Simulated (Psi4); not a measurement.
**Polarizability calculation, with input and output: CH₄F₂NSi**

CH₄F₂NSi, multiplicity 2, SMILES [CH2][Si](N)(F)F, computed with PBE/def2-SVP, UKS (Psi4 1.11).

The geometry comes from this level: PBE0-D4/def2-TZVP.

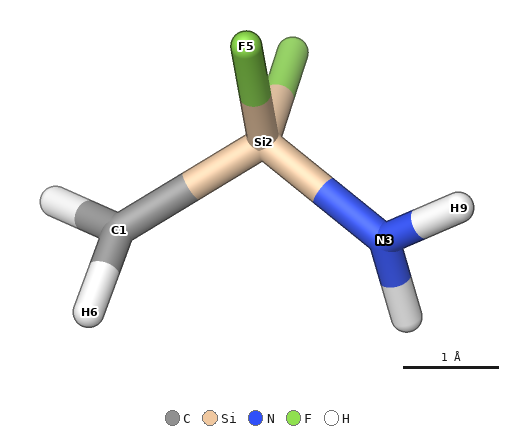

*The structure (stick view, seen at a tilt; atoms are numbered from 1 in the order of the input).*

Bond lengths as drawn: C–H 1.08 Å, C–Si 1.82 Å, F–Si 1.59 Å, H–N 1.01 Å and N–Si 1.69 Å.

## Input file (calc.inp)
```
memory 1.6 GB

molecule {
  0 2
  C     -0.763100     1.160900    -0.667300
  Si     0.513100    -0.062600    -0.222300
  N      0.040900    -1.027100     1.079700
  F      0.867500    -0.865400    -1.552600
  F      1.891100     0.605000     0.209000
  H     -1.341000     1.694200     0.079700
  H     -0.975600     1.430100    -1.696400
  H     -0.863600    -1.465700     1.112900
  H      0.719500    -1.515700     1.640200
  units angstrom
  symmetry c1
}

set basis def2-SVP
set reference uks
set puream true
set scf_type pk
set dft_radial_points 99
set dft_spherical_points 590
set maxiter 100

properties('pbe', properties=['dipole_polarizabilities'])
print_variables()
```

Machine: 1 thread of Intel Xeon (Granite Rapids), 64 GiB of memory available, shared host.

Launched with:
```bash
psi4 -i calc.inp -o calc.out -n 1
```

## The program's output
```
Psi4 1.11 release

   => Loading Basis Set <=

    Name: DEF2-SVP
    Role: ORBITAL
    Keyword: BASIS

         ---------------------------------------------------------
                                   SCF
                              UKS Reference
                        1 Threads,   1525 MiB Core
         ---------------------------------------------------------

  ==> Geometry <==

    Molecular point group: c1
    Full point group: C1

    Geometry (in Angstrom), charge = 0, multiplicity = 2:

       Center              X                  Y                   Z               Mass
    ------------   -----------------  -----------------  -----------------  -----------------
         C           -1.343254409704     1.233875909190    -0.422646557448    12.000000000000
         SI          -0.067054409704     0.010375909190     0.022353442552    27.976926534650
         N           -0.539254409704    -0.954124090810     1.324353442552    14.003074004430
         F            0.287345590296    -0.792424090810    -1.307946557448    18.998403162730
         F            1.310945590296     0.677975909190     0.453653442552    18.998403162730
         H           -1.921154409704     1.767175909190     0.324353442552     1.007825032230
         H           -1.555754409704     1.503075909190    -1.451746557448     1.007825032230
         H           -1.443754409704    -1.392724090810     1.357553442552     1.007825032230
         H            0.139345590296    -1.442724090810     1.884853442552     1.007825032230

  Running in c1 symmetry.

  Rotational constants: A =      0.13333  B =      0.12779  C =      0.11850 [cm^-1]
  Rotational constants: A =   3997.01832  B =   3831.18669  C =   3552.57290 [MHz]
  Nuclear repulsion =  250.669711442249650

  Charge       = 0
  Multiplicity = 2
  Electrons    = 49
  Nalpha       = 25
  Nbeta        = 24

  ==> Algorithm <==

  SCF Algorithm Type is PK.
  DIIS enabled.
  MOM disabled.
  Fractional occupation disabled.
  Guess Type is SAD.
  Energy threshold   = 1.00e-06
  Density threshold  = 1.00e-06
  Integral threshold = 1.00e-12

  ==> Primary Basis <==

  Basis Set: DEF2-SVP
    Blend: DEF2-SVP
    Number of shells: 44
    Number of basis functions: 94
    Number of Cartesian functions: 99
    Spherical Harmonics?: true
    Max angular momentum: 2

  ==> DFT Potential <==

   => LibXC <=

    Version 7.1.2

   => Composite Functional: PBE <=

    PBE GGA Exchange-Correlation Functional

    Deriv               =              1
    GGA                 =           TRUE
    Meta                =          FALSE

    Exchange Hybrid     =          FALSE
    MP2 Hybrid          =          FALSE

   => Exchange Functionals <=

    1.0000     XC_GGA_X_PBE

   => Correlation Functionals <=

    1.0000     XC_GGA_C_PBE

   => LibXC Density Thresholds  <==

    XC_GGA_C_PBE:  1.00E-12
    XC_GGA_X_PBE:  1.00E-15

   => Molecular Quadrature <=

    Radial Scheme          =       TREUTLER
    Pruning Scheme         =           NONE
    Nuclear Scheme         =       TREUTLER

    Blocking Scheme        =         OCTREE
    BS radius alpha        =              1
    Pruning alpha          =              1
    Radial Points          =             99
    Spherical Points       =            590
    Total Points           =         500003
    Total Blocks           =           3583
    Max Points             =            256
    Max Functions          =             92
    Weights Tolerance      =       1.00E-15

  ==> Integral Setup <==

  Using in-core PK algorithm.
   Calculation information:
      Number of atoms:                   9
      Number of AO shells:              44
      Number of primitives:             86
      Number of atomic orbitals:        99
      Number of basis functions:        94

      Integral cutoff                 1.00e-12
      Number of threads:                 1

  Performing in-core PK
  Using 19940690 doubles for integral storage.
  We computed 443958 shell quartets total.
  Whereas there are 490545 unique shell quartets.

  ==> DiskJK: Disk-Based J/K Matrices <==

    J tasked:                  Yes
    K tasked:                   No
    wK tasked:                  No
    Memory [MiB]:              595
    Schwarz Cutoff:          1E-12

  Cached 50.0% of DFT collocation blocks in 0.481 [GiB].

  Minimum eigenvalue in the overlap matrix is 1.1198312087E-02.
  Reciprocal condition number of the overlap matrix is 2.3398960682E-03.
    Using symmetric orthogonalization.

  ==> Pre-Iterations <==

  SCF Guess: Superposition of Atomic Densities via on-the-fly atomic UHF (no occupation information).

   -------------------------
    Irrep   Nso     Nmo
   -------------------------
     A         94      94
   -------------------------
    Total      94      94
   -------------------------

  ==> Iterations <==

                        Total Energy        Delta E     RMS |[F,P]|

   @UKS iter SAD:  -583.23495774631806   -5.83235e+02   0.00000e+00
   @UKS iter   1:  -583.30143281063613   -6.64751e-02   1.08767e-02 ADIIS/DIIS
   @UKS iter   2:  -582.50625513987268    7.95178e-01   1.62628e-02 ADIIS/DIIS
   @UKS iter   3:  -583.71462040172855   -1.20837e+00   3.11788e-03 ADIIS/DIIS
   @UKS iter   4:  -583.75644228468423   -4.18219e-02   1.05656e-03 ADIIS/DIIS
   @UKS iter   5:  -583.76019702667861   -3.75474e-03   3.49848e-04 ADIIS/DIIS
   @UKS iter   6:  -583.76056589280574   -3.68866e-04   1.36202e-04 ADIIS/DIIS
   @UKS iter   7:  -583.76062853226608   -6.26395e-05   2.71615e-05 DIIS
   @UKS iter   8:  -583.76063193150003   -3.39923e-06   5.33015e-06 DIIS
   @UKS iter   9:  -583.76063208574533   -1.54245e-07   3.12888e-06 DIIS
   @UKS iter  10:  -583.76063211092367   -2.51783e-08   1.71687e-06 DIIS
   @UKS iter  11:  -583.76063212082363   -9.89996e-09   2.42955e-07 DIIS
  Energy and wave function converged.

  ==> Post-Iterations <==

   Electrons on quadrature grid:
      Nalpha   =   25.0000010741 ; deviation = 1.074e-06
      Nbeta    =   24.0000009027 ; deviation = 9.027e-07
      Ntotal   =   49.0000019768 ; deviation = 1.977e-06

   @Spin Contamination Metric:   2.882617308E-03
   @S^2 Expected:                7.500000000E-01
   @S^2 Observed:                7.528826173E-01
   @S   Expected:                5.000000000E-01
   @S   Observed:                5.000000000E-01

    Orbital Energies [Eh]
    ---------------------

    Alpha Occupied:

       1A    -65.465012     2A    -24.240439     3A    -24.236972
       4A    -13.981960     5A     -9.918300     6A     -5.108831
       7A     -3.525808     8A     -3.523991     9A     -3.521250
      10A     -1.062051    11A     -1.040228    12A     -0.771874
      13A     -0.624364    14A     -0.487046    15A     -0.455324
      16A     -0.419922    17A     -0.409348    18A     -0.391196
      19A     -0.378591    20A     -0.355074    21A     -0.345243
      22A     -0.334336    23A     -0.313071    24A     -0.231546
      25A     -0.222419

    Alpha Virtual:

      26A      0.023064    27A      0.062625    28A      0.072382
      29A      0.079531    30A      0.103605    31A      0.118237
      32A      0.159602    33A      0.166103    34A      0.215923
      35A      0.379687    36A      0.382314    37A      0.402764
      38A      0.406576    39A      0.421606    40A      0.463769
      41A      0.492859    42A      0.545455    43A      0.562856
      44A      0.603306    45A      0.611709    46A      0.646664
      47A      0.708976    48A      0.731230    49A      0.756115
      50A      0.789995    51A      0.818924    52A      0.859883
      53A      0.932545    54A      0.933997    55A      1.124100
      56A      1.155114    57A      1.159236    58A      1.182918
      59A      1.225671    60A      1.278139    61A      1.320868
      62A      1.365072    63A      1.455416    64A      1.535711
      65A      1.545082    66A      1.600422    67A      1.664590
      68A      1.668179    69A      1.739836    70A      1.830233
      71A      1.863507    72A      1.919936    73A      1.969646
      74A      2.071795    75A      2.078793    76A      2.100942
      77A      2.315230    78A      2.480338    79A      2.514087
      80A      2.680989    81A      2.727649    82A      2.800023
      83A      2.960076    84A      2.971111    85A      2.979403
      86A      2.981270    87A      2.991349    88A      3.012559
      89A      3.088577    90A      3.113859    91A      3.170041
      92A      3.252247    93A      3.427502    94A      3.514054

    Beta Occupied:

       1A    -65.465084     2A    -24.239853     3A    -24.236802
       4A    -13.981893     5A     -9.905363     6A     -5.108915
       7A     -3.525783     8A     -3.524084     9A     -3.521483
      10A     -1.061230    11A     -1.039546    12A     -0.771467
      13A     -0.593402    14A     -0.484214    15A     -0.454312
      16A     -0.418372    17A     -0.407728    18A     -0.386980
      19A     -0.371265    20A     -0.353975    21A     -0.344014
      22A     -0.332965    23A     -0.304096    24A     -0.231191

    Beta Virtual:

      25A     -0.138729    26A      0.026057    27A      0.069388
      28A      0.076925    29A      0.086138    30A      0.109776
      31A      0.123722    32A      0.164007    33A      0.171907
      34A      0.222362    35A      0.382071    36A      0.387722
      37A      0.405981    38A      0.412204    39A      0.432283
      40A      0.486492    41A      0.534424    42A      0.550917
      43A      0.589411    44A      0.612902    45A      0.622275
      46A      0.652446    47A      0.710361    48A      0.736392
      49A      0.759311    50A      0.794578    51A      0.826024
      52A      0.861049    53A      0.934437    54A      0.937636
      55A      1.146582    56A      1.156458    57A      1.161030
      58A      1.185088    59A      1.226703    60A      1.280194
      61A      1.323297    62A      1.369980    63A      1.474779
      64A      1.538277    65A      1.546810    66A      1.607993
      67A      1.666602    68A      1.672639    69A      1.741243
      70A      1.838697    71A      1.922693    72A      1.927527
      73A      2.016077    74A      2.072687    75A      2.084199
      76A      2.153919    77A      2.326530    78A      2.480746
      79A      2.514635    80A      2.681901    81A      2.742177
      82A      2.808923    83A      2.960709    84A      2.971930
      85A      2.980175    86A      2.982115    87A      2.992329
      88A      3.012916    89A      3.089571    90A      3.114904
      91A      3.170973    92A      3.252880    93A      3.428292
      94A      3.515059

    Final Occupation by Irrep:
              A
    DOCC [    24 ]
    SOCC [     1 ]
    NA   [    25 ]
    NB   [    24 ]

  @UKS Final Energy:  -583.76063212082363

   => Energetics <=

    Nuclear Repulsion Energy =            250.6697114422496497
    One-Electron Energy =               -1307.0558675852912529
    Two-Electron Energy =                 527.9586256552227042
    DFT Exchange-Correlation Energy =     -55.3331016330046097
    Empirical Dispersion Energy =           0.0000000000000000
    VV10 Nonlocal Energy =                  0.0000000000000000
    Total Energy =                       -583.7606321208236295

  UHF NO Occupations:
  HONO-2 :   23  A 1.9997832
  HONO-1 :   24  A 1.9989593
  HONO-0 :   25  A 1.0000000
  LUNO+0 :   26  A 0.0010407
  LUNO+1 :   27  A 0.0002168
  LUNO+2 :   28  A 0.0001692
  LUNO+3 :   29  A 0.0000094

Computation Completed

Properties will be evaluated at   0.000000,   0.000000,   0.000000 [a0]

Properties computed using the PBE density matrix

 Multipole Moments:

 ------------------------------------------------------------------------------------
     Multipole            Electronic (a.u.)      Nuclear  (a.u.)        Total (a.u.)
 ------------------------------------------------------------------------------------

 L = 1.  Multiply by 2.5417464519 to convert [e a0] to [Debye]
 Dipole X            :          5.1829978           -5.9899898           -0.8069919
 Dipole Y            :         -0.7711490            0.5185778           -0.2525712
 Dipole Z            :         -2.3055183            2.7853026            0.4797843
 Magnitude           :                                                    0.9722249

 ------------------------------------------------------------------------------------

         ---------------------------------------------------------
                       CPSCF Linear Response Solver
         ---------------------------------------------------------

   ==> Requested Responses <==

    Dipole polarizabilities

   ==> Coupled-Perturbed UKS Solver <==

    Maxiter             =         100
    Convergence         =   1.000E-06
    Number of equations =           6
   -----------------------------------------------------
     Iter   Residual RMS      Max RMS  Remain  Time [s]
   -----------------------------------------------------
    Guess      2.657e+00    2.707e+00       3         4
        1      1.238e+00    1.314e+00       3         7
        2      2.735e-01    2.936e-01       3        11
        3      6.641e-02    7.353e-02       3        15
        4      2.321e-02    2.522e-02       3        19
        5      6.523e-03    7.638e-03       3        22
        6      2.293e-03    3.019e-03       3        26
        7      7.594e-04    9.450e-04       3        30
        8      2.855e-04    3.884e-04       3        33
        9      9.517e-05    1.127e-04       3        38
       10      2.062e-05    2.502e-05       3        41
       11      4.546e-06    5.291e-06       3        45
       12      1.241e-06    1.510e-06       2        49
       13      5.377e-07    3.277e-07       0        52
   -----------------------------------------------------

    Solver has converged.

   ==> Response Properties <==

    => Dipole polarizabilities <=

              X          Y          Z
    ----- ---------- ---------- ----------
      X     33.32729   -3.64048    0.60610
      Y     -3.64048   33.44032   -4.46116
      Z      0.60610   -4.46116   35.05321

	total time  =         68 seconds =       1.13 minutes

  Variable Map:
  ----------------------------------------------------------------------------
  "CURRENT ENERGY"              =>    -583.760632120824
  "CURRENT REFERENCE ENERGY"    =>    -583.760632120824
  "DD SOLVATION ENERGY"         =>       0.000000000000
  "DFT FUNCTIONAL TOTAL ENERGY" =>    -583.760632120824
  "DFT TOTAL ENERGY"            =>    -583.760632120824
  "DFT VV10 ENERGY"             =>       0.000000000000
  "DFT XC ENERGY"               =>     -55.333101633005
  "DIPOLE POLARIZABILITY XX"    =>      33.327287238017
  "DIPOLE POLARIZABILITY XY"    =>      -3.640484537078
  "DIPOLE POLARIZABILITY XZ"    =>       0.606103406671
  "DIPOLE POLARIZABILITY YX"    =>      -3.640484390693
  "DIPOLE POLARIZABILITY YY"    =>      33.440324230763
  "DIPOLE POLARIZABILITY YZ"    =>      -4.461160902993
  "DIPOLE POLARIZABILITY ZX"    =>       0.606096635018
  "DIPOLE POLARIZABILITY ZY"    =>      -4.461160433525
  "DIPOLE POLARIZABILITY ZZ"    =>      35.053211102880
  "GRID ELECTRONS ALPHA"        =>      25.000001074148
  "GRID ELECTRONS BETA"         =>      24.000000902660
  "GRID ELECTRONS TOTAL"        =>      49.000001976808
  "NUCLEAR REPULSION ENERGY"    =>     250.669711442250
  "ONE-ELECTRON ENERGY"         =>   -1307.055867585291
  "PCM POLARIZATION ENERGY"     =>       0.000000000000
  "PE ENERGY"                   =>       0.000000000000
  "SCF ITERATION ENERGY"        =>    -583.760632120824
  "SCF ITERATIONS"              =>      11.000000000000
  "SCF TOTAL ENERGY"            =>    -583.760632120824
  "TWO-ELECTRON ENERGY"         =>     527.958625655223
  "XC GRID RADIAL POINTS"       =>      99.000000000000
  "XC GRID SPHERICAL POINTS"    =>     590.000000000000
  "XC GRID TOTAL POINTS"        =>  500003.000000000000

  Array Variable Map:
  ----------------------------------------------------------------------------
  "PBE DIPOLE"                  =>      -0.806991942825 ... 0.479784336206 1 by 3
  "SCF DIPOLE"                  =>      -0.806991942825 ... 0.479784336206 1 by 3
  "SCF TOTAL ENERGIES"          =>    -583.234957746318 ... -583.760632120824 1 by 12

    Psi4 run time: 0:01:07.85
```

## Summary

```csv
quantity,value
outcome,converged
total energy,−583.760632 hartree
basis functions,94
⟨S²⟩,0.753
dipole moment,2.47 D
wall time,69 s
peak memory,0.88 GiB
```
